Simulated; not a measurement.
# HfTi3O8: a closer look at a trial structure

Aim: for this structure of HfTi3O8, get its elastic tensor and locate the band edges and the effective masses.

Program: an electronic-structure code. Level of theory: DFT PBE, scalar-relativistic, plane waves, PAW. These are calculated values, not measurements.

## (1) The structure to begin with

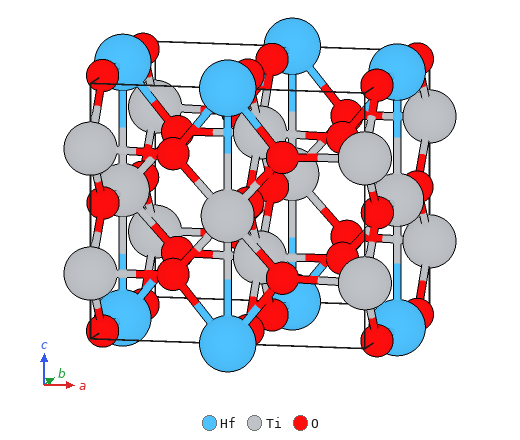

Start, viewed slightly off an axis; hafnium blue, titanium light grey, oxygen red. Atoms on the faces are drawn again on the opposite ones. The cell drawn here is the conventional one.

As a file:

```cif
data_structure
_symmetry_space_group_name_H-M 'Cmmm'
_symmetry_Int_Tables_number 65
_cell_length_a 6.6255
_cell_length_b 6.6712
_cell_length_c 6.0782
_cell_angle_alpha 90.000
_cell_angle_beta 90.000
_cell_angle_gamma 90.000
_cell_volume 268.65
loop_
_atom_site_label
_atom_site_type_symbol
_atom_site_symmetry_multiplicity
_atom_site_Wyckoff_symbol
_atom_site_fract_x
_atom_site_fract_y
_atom_site_fract_z
_atom_site_occupancy
Hf1 Hf 2 b 0.50000 0.00000 0.00000 1
Ti1 Ti 4 k 0.00000 0.00000 0.74444 1
Ti2 Ti 2 c 0.50000 0.00000 0.50000 1
O1 O 8 o 0.69945 0.00000 0.73624 1
O2 O 4 i 0.50000 0.68672 0.00000 1
O3 O 4 j 0.50000 0.69374 0.50000 1
```

The cell was relaxed beforehand at this level, from a generated guess; it is a trial structure. At a tolerance of 0.02 Å it has space group Cmmm (No. 65); it has 11.19 Å³/atom, an uncorrected energy of -3.10 eV/atom over the elements and, on its mesh, gap 1.97 eV.

## (2) Strained cells: the elastic tensor

input.yaml reads:

```yaml
crystal:
  lattice:
    - [3.3124156774, -3.335464616, 0.0]
    - [3.3124156774, 3.335464616, 0.0]
    - [0.0, 0.0, 6.0787102755]
  atoms:
    - { symbol: Hf, position: [0.5, 0.5, 0.0] }
    - { symbol: Ti, position: [0.0, 0.0, 0.7444563083] }
    - { symbol: Ti, position: [0.0, 0.0, 0.2555436917] }
    - { symbol: Ti, position: [0.5, 0.5, 0.5] }
    - { symbol: O, position: [0.6994236775, 0.6994236775, 0.7362279974] }
    - { symbol: O, position: [0.6994236775, 0.6994236775, 0.2637720026] }
    - { symbol: O, position: [0.8133173502, 0.1866826498, 0.0] }
    - { symbol: O, position: [0.8063102498, 0.1936897502, 0.5] }
    - { symbol: O, position: [0.3005763225, 0.3005763225, 0.7362279974] }
    - { symbol: O, position: [0.3005763225, 0.3005763225, 0.2637720026] }
    - { symbol: O, position: [0.1866826498, 0.8133173502, 0.0] }
    - { symbol: O, position: [0.1936897502, 0.8063102498, 0.5] }
basis:
  ecutwfc: 420
kpoints:
  mp_grid: { grid: [6, 6, 6] }
hamiltonian:
  xc: pbe
scf:
  occupations: { method: fixed }
output:
  forces: true
  stress: true
  eigenvalues: true
elastic:
  mode: relaxed_ion
  stencil: two_point
```

Started as:

```sh
$ dft run input.yaml --threads 1 --pin off --max-ram 2560MiB --backend cpu --events-out ev --progress --plain --runs-dir out
```

The log of the run:

```text
Warning: RAYON_NUM_THREADS=1 ignored (pool sized by the plan → 1); use --threads N
Engine: dft, x86_64-unknown-linux-gnu
Pseudopotentials: kind: paw
Pseudopotential: Hf, paw, valence charge 26, recommended cutoff 420 eV (normal), Hf.paw
Pseudopotential: Ti, paw, valence charge 12, recommended cutoff 420 eV (normal), Ti.paw
Pseudopotential: O, paw, valence charge 6, recommended cutoff 420 eV (normal), O.paw
Functional definition: PBE
  parameter kappa = 0.804
  parameter beta = 0.06672455060314922
  exchange = pbe_x(kappa = kappa, mu = beta*pi^2/3)
  correlation = pbe_c(beta = beta)
Crystal: 12 atoms, lattice volume = 134.321 Å³
Basis set: ecut = 420 eV, 2613 PW (Γ), exchange–correlation on 64×64×90 points (8 copies of the dense FFT grid, shifted against one another)
Bands: 67, of which v1, the nominal top of the filled ones, is band 55 counted from 1 (54 counted from 0)
Symmetry: 8 space group operations
Space group: Cmmm (ITA 65), of the structure as read, at distance tolerance 5.1e-5 Å
k-points: 52 of 216
Non-local potential: Hf, projectors of the file, l = 0: 3, l = 1: 2, l = 2: 2, l = 3: 3
Non-local potential: Ti, projectors of the file, l = 0: 3, l = 1: 2, l = 2: 3, l = 3: 1
Non-local potential: O, projectors of the file, l = 0: 2, l = 1: 2, l = 2: 1
PAW form: soft (Blöchl's): semilocal exchange-correlation on the pseudo side does not see the compensation charge
PAW one-centre angular grid: Hf, 590 points (default); XC on 64 Gauss nodes
PAW one-centre angular grid: Ti, 590 points (default); XC on 64 Gauss nodes
PAW one-centre angular grid: O, 110 points (default); XC on 64 Gauss nodes
Initial density: superposition of atomic densities (neutral atoms: chi_scale 0, normalization atom), corrected by the library's trained network
Initial wavefunctions: pseudopotential atomic-orbital guess
Functional: x = pbe(κ = 0.804, μ = 0.2195149727645171), c = pbe(β = 0.06672455060314922)
SCF iter   1: F=—  HF=-27777.343202 eV  |F-HF|=—  |Δ(HF+E_count)|=         —  Δρ=2.31e-3  dr2=4.74e-3  ethr=1.77e-3  ⟨swp⟩=3.4  Hψ=10585  notcnv=0  defer=210
preconditioner: auto → Resta (q_TF=auto, 2.639 Å⁻¹)  ε∞=7.0  [insulator: Δε(μ)=1.973 eV  Ē_g=12.022 eV  n_scr=36 (ndim 8)  ℏωp=29.4 eV  f_vac=0.043  ε∞_Penn≈7.0]
SCF iter   2: F=—  HF=-27777.344168 eV  |F-HF|=—  |Δ(HF+E_count)|=   9.65e-4  Δρ=1.23e-3  dr2=1.06e-3  ethr=4.31e-6  ⟨swp⟩=2.0  Hψ=6496  notcnv=0  defer=519
SCF iter   3: F=—  HF=-27777.344829 eV  |F-HF|=—  |Δ(HF+E_count)|=   6.62e-4  Δρ=4.21e-4  dr2=2.87e-4  ethr=9.60e-7  ⟨swp⟩=2.0  Hψ=6127  notcnv=0  defer=506
SCF iter   4: F=—  HF=-27777.344846 eV  |F-HF|=—  |Δ(HF+E_count)|=   1.62e-5  Δρ=1.34e-4  dr2=2.19e-5  ethr=2.61e-7  ⟨swp⟩=2.0  Hψ=4783  notcnv=0  defer=182
SCF iter   5: F=—  HF=-27777.345059 eV  |F-HF|=—  |Δ(HF+E_count)|=   2.14e-4  Δρ=9.48e-5  dr2=1.27e-5  ethr=1.99e-8  ⟨swp⟩=2.0  Hψ=5317  notcnv=0  defer=165
SCF iter   6: F=—  HF=-27777.345053 eV  |F-HF|=—  |Δ(HF+E_count)|=   6.10e-6  Δρ=2.29e-5  dr2=8.02e-7  ethr=1.15e-8  ⟨swp⟩=2.0  Hψ=5089  notcnv=0  defer=165
SCF iter   7: F=—  HF=-27777.345058 eV  |F-HF|=—  |Δ(HF+E_count)|=   5.02e-6  Δρ=2.02e-5  dr2=5.31e-7  ethr=7.29e-10  ⟨swp⟩=2.0  Hψ=5347  notcnv=0  defer=165
SCF iter   8: F=—  HF=-27777.345058 eV  |F-HF|=—  |Δ(HF+E_count)|=   3.44e-8  Δρ=5.79e-6  dr2=4.33e-8  ethr=4.83e-10  ⟨swp⟩=2.0  Hψ=4630  notcnv=0  defer=165
SCF iter   9: F=—  HF=-27777.345058 eV  |F-HF|=—  |Δ(HF+E_count)|=   3.36e-8  Δρ=1.68e-6  dr2=4.48e-9  ethr=3.94e-11  ⟨swp⟩=2.0  Hψ=4886  notcnv=0  defer=165
SCF iter  10: F=—  HF=-27777.345058 eV  |F-HF|=—  |Δ(HF+E_count)|=   4.51e-9  Δρ=1.55e-6  dr2=3.17e-9  ethr=4.07e-12  ⟨swp⟩=2.0  Hψ=5347  notcnv=0  defer=165
SCF iter  11: F=—  HF=-27777.345058 eV  |F-HF|=—  |Δ(HF+E_count)|=  3.31e-10  Δρ=2.97e-7  dr2=1.14e-10  ethr=2.88e-12  ⟨swp⟩=2.0  Hψ=4615  notcnv=0  defer=165
SCF iter  12: F=—  HF=-27777.345058 eV  |F-HF|=—  |Δ(HF+E_count)|=  8.37e-11  Δρ=1.04e-7  dr2=1.09e-11  ethr=1.04e-13 (applied; sched 1.00e-12)  ⟨swp⟩=2.0  Hψ=6156  notcnv=0  defer=165
SCF iter  13: F=—  HF=-27777.345058 eV  |F-HF|=—  |Δ(HF+E_count)|=  1.46e-11  Δρ=4.71e-8  dr2=2.62e-12  ethr=9.87e-15 (applied; sched 1.00e-12)  ⟨swp⟩=2.0  Hψ=6153  notcnv=0  defer=165
SCF iter  14: F=—  HF=-27777.345058 eV  |F-HF|=—  |Δ(HF+E_count)|=    0.00e0  Δρ=2.03e-8  dr2=4.67e-13  ethr=2.39e-15 (applied; sched 1.00e-12)  ⟨swp⟩=2.0  Hψ=6179  notcnv=0  defer=165
SCF iter  15: F=—  HF=-27777.345058 eV  |F-HF|=—  |Δ(HF+E_count)|=    0.00e0  Δρ=1.04e-8  dr2=1.21e-13  ethr=1.00e-12  ⟨swp⟩=10.7  Hψ=13852  notcnv=0
SCF iter  16: F=-27777.345058 eV  HF=-27777.345058 eV  |F-HF|=7.28e-12  |Δ(HF+E_count)|=  3.64e-12  Δρ=5.17e-9  dr2=3.46e-14  ethr=1.00e-12  ⟨swp⟩=4.0  Hψ=10748  notcnv=0
SCF 1 converged in 16 iterations: F = -27777.345058 eV  dr2 = 3.46e-14
relax step   1: F+E_penalty+E_count = -27777.34505813 eV  Δ(F+E_penalty+E_count) = +0.000e0 eV  max|allowed force component| = 5.005e-4 eV/Å  Δτ_max = 0.0000 Å  (16 SCF iters, accepted)
Initial density: handed on by an earlier stage of this run
Initial wavefunctions: pseudopotential atomic-orbital guess (no wavefunctions were taken with the density)
iter 1 solved again at ethr=4.08e-8 eV; its pass at ethr=3.10e-3 eV (dr2=4.49e-5 eV) is discarded
SCF iter   1: F=—  HF=-27777.344853 eV  |F-HF|=—  |Δ(HF+E_count)|=         —  Δρ=4.52e-5  dr2=4.97e-6  ethr=4.08e-8  ⟨swp⟩=4.0  Hψ=19633  notcnv=0  defer=514
preconditioner: auto → Resta (q_TF=auto, 2.639 Å⁻¹)  ε∞=7.0  [insulator: Δε(μ)=1.966 eV  Ē_g=12.021 eV  n_scr=36 (ndim 8)  ℏωp=29.4 eV  f_vac=0.043  ε∞_Penn≈7.0]
SCF iter   2: F=—  HF=-27777.345059 eV  |F-HF|=—  |Δ(HF+E_count)|=   2.06e-4  Δρ=2.16e-5  dr2=9.57e-7  ethr=4.52e-9  ⟨swp⟩=2.0  Hψ=4512  notcnv=0  defer=188
SCF iter   3: F=—  HF=-27777.345058 eV  |F-HF|=—  |Δ(HF+E_count)|=   2.87e-7  Δρ=1.38e-5  dr2=3.34e-7  ethr=8.70e-10  ⟨swp⟩=2.0  Hψ=5297  notcnv=0  defer=188
SCF iter   4: F=—  HF=-27777.345058 eV  |F-HF|=—  |Δ(HF+E_count)|=   6.38e-8  Δρ=2.88e-6  dr2=1.54e-8  ethr=3.04e-10  ⟨swp⟩=2.0  Hψ=4716  notcnv=0  defer=188
SCF iter   5: F=—  HF=-27777.345058 eV  |F-HF|=—  |Δ(HF+E_count)|=   1.01e-9  Δρ=2.34e-6  dr2=6.73e-9  ethr=1.40e-11  ⟨swp⟩=2.0  Hψ=6179  notcnv=0  defer=188
SCF iter   6: F=—  HF=-27777.345058 eV  |F-HF|=—  |Δ(HF+E_count)|=   1.17e-9  Δρ=6.00e-7  dr2=7.90e-10  ethr=6.12e-12  ⟨swp⟩=2.0  Hψ=5191  notcnv=0  defer=188
SCF iter   7: F=—  HF=-27777.345058 eV  |F-HF|=—  |Δ(HF+E_count)|=  4.37e-11  Δρ=2.51e-7  dr2=1.05e-10  ethr=7.18e-13 (applied; sched 1.00e-12)  ⟨swp⟩=2.0  Hψ=5494  notcnv=0  defer=188
SCF iter   8: F=—  HF=-27777.345058 eV  |F-HF|=—  |Δ(HF+E_count)|=  5.46e-11  Δρ=1.94e-7  dr2=5.54e-11  ethr=9.59e-14 (applied; sched 1.00e-12)  ⟨swp⟩=2.0  Hψ=6179  notcnv=0  defer=188
SCF iter   9: F=—  HF=-27777.345058 eV  |F-HF|=—  |Δ(HF+E_count)|=    0.00e0  Δρ=5.74e-8  dr2=4.92e-12  ethr=5.03e-14 (applied; sched 1.00e-12)  ⟨swp⟩=2.0  Hψ=6178  notcnv=0  defer=188
SCF iter  10: F=—  HF=-27777.345058 eV  |F-HF|=—  |Δ(HF+E_count)|=  3.64e-12  Δρ=1.79e-8  dr2=4.30e-13  ethr=4.47e-15 (applied; sched 1.00e-12)  ⟨swp⟩=2.0  Hψ=6139  notcnv=0  defer=188
SCF iter  11: F=—  HF=-27777.345058 eV  |F-HF|=—  |Δ(HF+E_count)|=    0.00e0  Δρ=1.43e-8  dr2=3.55e-13  ethr=1.00e-12  ⟨swp⟩=4.1  Hψ=12001  notcnv=0
SCF iter  12: F=-27777.345058 eV  HF=-27777.345058 eV  |F-HF|=3.64e-12  |Δ(HF+E_count)|=  3.64e-12  Δρ=4.30e-9  dr2=2.33e-14  ethr=1.00e-12  ⟨swp⟩=2.8  Hψ=11653  notcnv=0
SCF 2 converged in 12 iterations: F = -27777.345058 eV  dr2 = 2.33e-14
relax step   2: F+E_penalty+E_count = -27777.34505815 eV  Δ(F+E_penalty+E_count) = -1.980e-8 eV  max|allowed force component| = 2.190e-4 eV/Å  Δτ_max = 0.0000 Å  (12 SCF iters, accepted)
Initial wavefunctions: those handed on with the density
iter 1 solved again at ethr=2.72e-12 eV; its pass at ethr=3.10e-3 eV (dr2=2.99e-9 eV) is discarded
SCF iter   1: F=—  HF=-27777.344849 eV  |F-HF|=—  |Δ(HF+E_count)|=         —  Δρ=2.42e-6  dr2=3.29e-9  ethr=2.72e-12  ⟨swp⟩=2.2  Hψ=11914  notcnv=0  defer=166
preconditioner: auto → Resta (q_TF=auto, 2.639 Å⁻¹)  ε∞=7.0  [insulator: Δε(μ)=1.966 eV  Ē_g=12.019 eV  n_scr=36 (ndim 8)  ℏωp=29.4 eV  f_vac=0.043  ε∞_Penn≈7.0]
SCF iter   2: F=—  HF=-27777.345058 eV  |F-HF|=—  |Δ(HF+E_count)|=   2.09e-4  Δρ=1.67e-6  dr2=2.81e-9  ethr=2.72e-12  ⟨swp⟩=3.0  Hψ=8250  notcnv=0  defer=166
SCF iter   3: F=—  HF=-27777.345058 eV  |F-HF|=—  |Δ(HF+E_count)|=  2.66e-10  Δρ=8.42e-7  dr2=4.27e-10  ethr=2.55e-12  ⟨swp⟩=2.0  Hψ=4296  notcnv=0  defer=166
SCF iter   4: F=—  HF=-27777.345058 eV  |F-HF|=—  |Δ(HF+E_count)|=  6.55e-11  Δρ=4.30e-7  dr2=1.09e-10  ethr=3.88e-13 (applied; sched 1.00e-12)  ⟨swp⟩=2.2  Hψ=4413  notcnv=0  defer=166
SCF iter   5: F=—  HF=-27777.345058 eV  |F-HF|=—  |Δ(HF+E_count)|=  3.27e-11  Δρ=1.88e-7  dr2=4.23e-11  ethr=9.87e-14 (applied; sched 1.00e-12)  ⟨swp⟩=2.0  Hψ=5308  notcnv=0  defer=166
SCF iter   6: F=—  HF=-27777.345058 eV  |F-HF|=—  |Δ(HF+E_count)|=  7.28e-12  Δρ=3.93e-8  dr2=1.45e-12  ethr=3.84e-14 (applied; sched 1.00e-12)  ⟨swp⟩=2.0  Hψ=5288  notcnv=0  defer=166
SCF iter   7: F=—  HF=-27777.345058 eV  |F-HF|=—  |Δ(HF+E_count)|=  1.46e-11  Δρ=2.68e-8  dr2=6.55e-13  ethr=1.32e-15 (applied; sched 1.00e-12)  ⟨swp⟩=2.0  Hψ=4460  notcnv=0  defer=166
SCF iter   8: F=—  HF=-27777.345058 eV  |F-HF|=—  |Δ(HF+E_count)|=  7.28e-12  Δρ=1.42e-8  dr2=1.25e-13  ethr=5.95e-16 (applied; sched 1.00e-12)  ⟨swp⟩=2.0  Hψ=4438  notcnv=0  defer=166
SCF iter   9: F=-27777.345058 eV  HF=-27777.345058 eV  |F-HF|=7.28e-12  |Δ(HF+E_count)|=  7.28e-12  Δρ=9.11e-9  dr2=5.73e-14  ethr=1.00e-12  ⟨swp⟩=4.0  Hψ=10624  notcnv=0
SCF 3 converged in 9 iterations: F = -27777.345058 eV  dr2 = 5.73e-14
relax step   3: F+E_penalty+E_count = -27777.34505816 eV  Δ(F+E_penalty+E_count) = -2.510e-9 eV  max|allowed force component| = 8.355e-5 eV/Å  Δτ_max = 0.0000 Å  (9 SCF iters, accepted)
[... from here on, the SCF cycles and remarks between the steps are left out ...]
relax step   4: F+E_penalty+E_count = -27777.34505816 eV  Δ(F+E_penalty+E_count) = -7.058e-10 eV  max|allowed force component| = 1.489e-5 eV/Å  Δτ_max = 0.0000 Å  (9 SCF iters, accepted)
relax step   1: F+E_penalty+E_count = -27777.34424270 eV  Δ(F+E_penalty+E_count) = +0.000e0 eV  max|allowed force component| = 1.302e-2 eV/Å  Δτ_max = 0.0000 Å  (18 SCF iters, accepted)
relax step   2: F+E_penalty+E_count = -27777.34426086 eV  Δ(F+E_penalty+E_count) = -1.816e-5 eV  max|allowed force component| = 2.772e-3 eV/Å  Δτ_max = 0.0008 Å  (11 SCF iters, accepted)
relax step   3: F+E_penalty+E_count = -27777.34426147 eV  Δ(F+E_penalty+E_count) = -6.128e-7 eV  max|allowed force component| = 4.222e-4 eV/Å  Δτ_max = 0.0001 Å  (10 SCF iters, accepted)
relax step   4: F+E_penalty+E_count = -27777.34426149 eV  Δ(F+E_penalty+E_count) = -2.421e-8 eV  max|allowed force component| = 2.021e-4 eV/Å  Δτ_max = 0.0000 Å  (10 SCF iters, accepted)
relax step   5: F+E_penalty+E_count = -27777.34426150 eV  Δ(F+E_penalty+E_count) = -5.799e-9 eV  max|allowed force component| = 1.706e-4 eV/Å  Δτ_max = 0.0000 Å  (8 SCF iters, accepted)
relax step   6: F+E_penalty+E_count = -27777.34426150 eV  Δ(F+E_penalty+E_count) = -9.095e-10 eV  max|allowed force component| = 9.815e-6 eV/Å  Δτ_max = 0.0000 Å  (8 SCF iters, accepted)
relax step   1: F+E_penalty+E_count = -27777.34442515 eV  Δ(F+E_penalty+E_count) = +0.000e0 eV  max|allowed force component| = 1.290e-2 eV/Å  Δτ_max = 0.0000 Å  (18 SCF iters, accepted)
relax step   2: F+E_penalty+E_count = -27777.34444485 eV  Δ(F+E_penalty+E_count) = -1.970e-5 eV  max|allowed force component| = 5.893e-4 eV/Å  Δτ_max = 0.0007 Å  (11 SCF iters, accepted)
relax step   3: F+E_penalty+E_count = -27777.34444490 eV  Δ(F+E_penalty+E_count) = -4.633e-8 eV  max|allowed force component| = 1.833e-4 eV/Å  Δτ_max = 0.0000 Å  (9 SCF iters, accepted)
relax step   4: F+E_penalty+E_count = -27777.34444490 eV  Δ(F+E_penalty+E_count) = -1.892e-9 eV  max|allowed force component| = 1.034e-5 eV/Å  Δτ_max = 0.0000 Å  (8 SCF iters, accepted)
relax step   1: F+E_penalty+E_count = -27777.34439710 eV  Δ(F+E_penalty+E_count) = +0.000e0 eV  max|allowed force component| = 1.411e-2 eV/Å  Δτ_max = 0.0000 Å  (17 SCF iters, accepted)
relax step   2: F+E_penalty+E_count = -27777.34442593 eV  Δ(F+E_penalty+E_count) = -2.883e-5 eV  max|allowed force component| = 2.353e-3 eV/Å  Δτ_max = 0.0009 Å  (13 SCF iters, accepted)
relax step   3: F+E_penalty+E_count = -27777.34442654 eV  Δ(F+E_penalty+E_count) = -6.089e-7 eV  max|allowed force component| = 1.890e-3 eV/Å  Δτ_max = 0.0002 Å  (10 SCF iters, accepted)
relax step   4: F+E_penalty+E_count = -27777.34442681 eV  Δ(F+E_penalty+E_count) = -2.706e-7 eV  max|allowed force component| = 4.596e-5 eV/Å  Δτ_max = 0.0001 Å  (10 SCF iters, accepted)
relax step   1: F+E_penalty+E_count = -27777.34442589 eV  Δ(F+E_penalty+E_count) = +0.000e0 eV  max|allowed force component| = 1.449e-2 eV/Å  Δτ_max = 0.0000 Å  (18 SCF iters, accepted)
iter 1 solved again at ethr=1.06e-8 eV; its pass at ethr=3.10e-3 eV (dr2=1.16e-5 eV) is discarded
SCF iter   1: F=—  HF=-27777.344248 eV  |F-HF|=—  |Δ(HF+E_count)|=         —  Δρ=9.56e-5  dr2=1.22e-5  ethr=1.06e-8  ⟨swp⟩=2.0  Hψ=10034  notcnv=0  defer=163
preconditioner: auto → Resta (q_TF=auto, 2.638 Å⁻¹)  ε∞=7.0  [insulator: Δε(μ)=1.964 eV  Ē_g=12.013 eV  n_scr=36 (ndim 8)  ℏωp=29.3 eV  f_vac=0.043  ε∞_Penn≈7.0]
SCF iter   2: F=—  HF=-27777.344456 eV  |F-HF|=—  |Δ(HF+E_count)|=   2.08e-4  Δρ=5.57e-5  dr2=4.01e-6  ethr=1.06e-8  ⟨swp⟩=2.1  Hψ=4464  notcnv=0  defer=163
SCF iter   3: F=—  HF=-27777.344457 eV  |F-HF|=—  |Δ(HF+E_count)|=   3.00e-7  Δρ=4.44e-5  dr2=2.73e-6  ethr=3.64e-9  ⟨swp⟩=2.0  Hψ=5653  notcnv=0  defer=163
SCF iter   4: F=—  HF=-27777.344456 eV  |F-HF|=—  |Δ(HF+E_count)|=   5.15e-7  Δρ=7.90e-6  dr2=6.62e-8  ethr=2.49e-9  ⟨swp⟩=2.0  Hψ=5053  notcnv=0  defer=163
SCF iter   5: F=—  HF=-27777.344456 eV  |F-HF|=—  |Δ(HF+E_count)|=   6.10e-9  Δρ=4.61e-6  dr2=2.60e-8  ethr=6.02e-11  ⟨swp⟩=2.0  Hψ=5324  notcnv=0  defer=163
SCF iter   6: F=—  HF=-27777.344456 eV  |F-HF|=—  |Δ(HF+E_count)|=   1.27e-9  Δρ=1.36e-6  dr2=2.56e-9  ethr=2.37e-11  ⟨swp⟩=2.0  Hψ=4630  notcnv=0  defer=163
SCF iter   7: F=—  HF=-27777.344456 eV  |F-HF|=—  |Δ(HF+E_count)|=   1.07e-9  Δρ=6.76e-7  dr2=6.19e-10  ethr=2.33e-12  ⟨swp⟩=2.0  Hψ=5289  notcnv=0  defer=163
SCF iter   8: F=—  HF=-27777.344456 eV  |F-HF|=—  |Δ(HF+E_count)|=  2.69e-10  Δρ=2.96e-7  dr2=1.24e-10  ethr=5.63e-13 (applied; sched 1.00e-12)  ⟨swp⟩=2.0  Hψ=5322  notcnv=0  defer=163
SCF iter   9: F=—  HF=-27777.344456 eV  |F-HF|=—  |Δ(HF+E_count)|=  5.82e-11  Δρ=1.58e-7  dr2=4.77e-11  ethr=1.13e-13 (applied; sched 1.00e-12)  ⟨swp⟩=2.0  Hψ=6181  notcnv=0  defer=163
SCF iter  10: F=—  HF=-27777.344456 eV  |F-HF|=—  |Δ(HF+E_count)|=  3.64e-12  Δρ=4.70e-8  dr2=2.63e-12  ethr=4.34e-14 (applied; sched 1.00e-12)  ⟨swp⟩=2.0  Hψ=5740  notcnv=0  defer=163
SCF iter  11: F=—  HF=-27777.344456 eV  |F-HF|=—  |Δ(HF+E_count)|=  1.09e-11  Δρ=1.84e-8  dr2=4.05e-13  ethr=2.39e-15 (applied; sched 1.00e-12)  ⟨swp⟩=2.0  Hψ=6181  notcnv=0  defer=163
SCF iter  12: F=—  HF=-27777.344456 eV  |F-HF|=—  |Δ(HF+E_count)|=  7.28e-12  Δρ=7.69e-9  dr2=8.15e-14  ethr=1.00e-12  ⟨swp⟩=4.6  Hψ=11587  notcnv=0
SCF iter  13: F=-27777.344456 eV  HF=-27777.344456 eV  |F-HF|=0.00e0  |Δ(HF+E_count)|=  7.28e-12  Δρ=5.19e-9  dr2=3.72e-14  ethr=1.00e-12  ⟨swp⟩=4.1  Hψ=11182  notcnv=0
SCF 24 converged in 13 iterations: F = -27777.344456 eV  dr2 = 3.72e-14
relax step   2: F+E_penalty+E_count = -27777.34445623 eV  Δ(F+E_penalty+E_count) = -3.034e-5 eV  max|allowed force component| = 6.638e-4 eV/Å  Δτ_max = 0.0010 Å  (13 SCF iters, accepted)
SCF iter   1: F=—  HF=-27777.344244 eV  |F-HF|=—  |Δ(HF+E_count)|=         —  Δρ=3.51e-6  dr2=1.56e-8  ethr=7.29e-11  ⟨swp⟩=5.0  Hψ=14168  notcnv=0  defer=163
SCF iter   2: F=—  HF=-27777.344456 eV  |F-HF|=—  |Δ(HF+E_count)|=   2.12e-4  Δρ=1.72e-6  dr2=3.59e-9  ethr=1.42e-11  ⟨swp⟩=2.0  Hψ=6760  notcnv=0  defer=163
SCF iter   3: F=—  HF=-27777.344456 eV  |F-HF|=—  |Δ(HF+E_count)|=  4.80e-10  Δρ=8.84e-7  dr2=9.33e-10  ethr=3.26e-12  ⟨swp⟩=2.0  Hψ=4926  notcnv=0  defer=163
SCF iter   4: F=—  HF=-27777.344456 eV  |F-HF|=—  |Δ(HF+E_count)|=  1.09e-10  Δρ=3.98e-7  dr2=2.66e-10  ethr=8.48e-13 (applied; sched 1.00e-12)  ⟨swp⟩=2.0  Hψ=6025  notcnv=0  defer=163
SCF iter   5: F=—  HF=-27777.344456 eV  |F-HF|=—  |Δ(HF+E_count)|=  3.64e-11  Δρ=1.54e-7  dr2=3.53e-11  ethr=2.42e-13 (applied; sched 1.00e-12)  ⟨swp⟩=2.0  Hψ=4548  notcnv=0  defer=163
SCF iter   6: F=—  HF=-27777.344456 eV  |F-HF|=—  |Δ(HF+E_count)|=    0.00e0  Δρ=7.14e-8  dr2=9.29e-12  ethr=3.21e-14 (applied; sched 1.00e-12)  ⟨swp⟩=2.0  Hψ=4350  notcnv=0  defer=163
SCF iter   7: F=—  HF=-27777.344456 eV  |F-HF|=—  |Δ(HF+E_count)|=  7.28e-12  Δρ=3.55e-8  dr2=2.84e-12  ethr=8.45e-15 (applied; sched 1.00e-12)  ⟨swp⟩=2.0  Hψ=5113  notcnv=0  defer=163
SCF iter   8: F=—  HF=-27777.344456 eV  |F-HF|=—  |Δ(HF+E_count)|=  7.28e-12  Δρ=1.29e-8  dr2=2.36e-13  ethr=2.59e-15 (applied; sched 1.00e-12)  ⟨swp⟩=2.0  Hψ=4363  notcnv=0  defer=163
SCF iter   9: F=—  HF=-27777.344456 eV  |F-HF|=—  |Δ(HF+E_count)|=  7.28e-12  Δρ=1.13e-8  dr2=1.60e-13  ethr=1.00e-12  ⟨swp⟩=4.4  Hψ=11634  notcnv=0
Step cancelled. What follows is not a result of the run: it is the report of the last solve that finished, which converged after 13 SCF iterations.
Free energy (F): -27777.344456 eV
Harris-Foulkes:  -27777.344456 eV  (|F-HF|=0.00e0)
Internal energy: -27777.344456 eV  (E = F + TS)
E sigma→0 (E₀):  -27777.344456 eV
Fermi energy:    9.717842 eV
--- Per-component energies (eV) ---
  E_band       = -712.543232
  E_kinetic    = 2635.318907
  E_local      = -11719.682188  (includes V_loc(G=0)·N_el)
  E_nonlocal   = -852.402182
  E_hartree    = 4986.140437
  E_xc         = -1185.094614
  E_vxc        = -1388.290799  (∫ρ·V_xc dr)
  E_paw        = -11325.789693  (= ΣΔE_a)
  E_vpaw       = 640.211915  (= ΣTr[D̂ρ^β])
  E_aug_tail   = 0.020230  (compensation charges beyond the density's cutoff)
  E_ewald      = -10315.855355
  E_smearing   = -0.000000  (= −TS)
  E_closure    = 0.000000  (closes the sum)
  Σ components = -27777.344456   (vs F -27777.344456, Δ=0.00e0)
--- Forces (eV/Å), atoms counted from 1 ---
  atom   1  Hf     0.00000000    -0.00000000     0.00000000
  atom   2  Ti     0.00000000    -0.00000000    -0.00066385
  atom   3  Ti     0.00000000     0.00000000     0.00066385
  atom   4  Ti    -0.00000000    -0.00000000     0.00000000
  atom   5  O      0.00013803    -0.00000000     0.00046473
  atom   6  O      0.00013803    -0.00000000    -0.00046473
  atom   7  O      0.00000000     0.00034096    -0.00000000
  atom   8  O      0.00000000    -0.00002845    -0.00000000
  atom   9  O     -0.00013803     0.00000000     0.00046473
  atom  10  O     -0.00013803     0.00000000    -0.00046473
  atom  11  O      0.00000000    -0.00034096     0.00000000
  atom  12  O      0.00000000     0.00002845     0.00000000
  max |Σ_I F_I| component: 2.17e-19 eV/Å
End of that report.
Error: SIGTERM received: cancelled by the caller after 9 completed SCF iterations
```

Run time: 23 min. Hardware: 1 thread of Intel Xeon at 2.50GHz (Skylake/Cascade Lake), shared host.

It was stopped at the time limit.

(Part 1 of 2 ends here.)
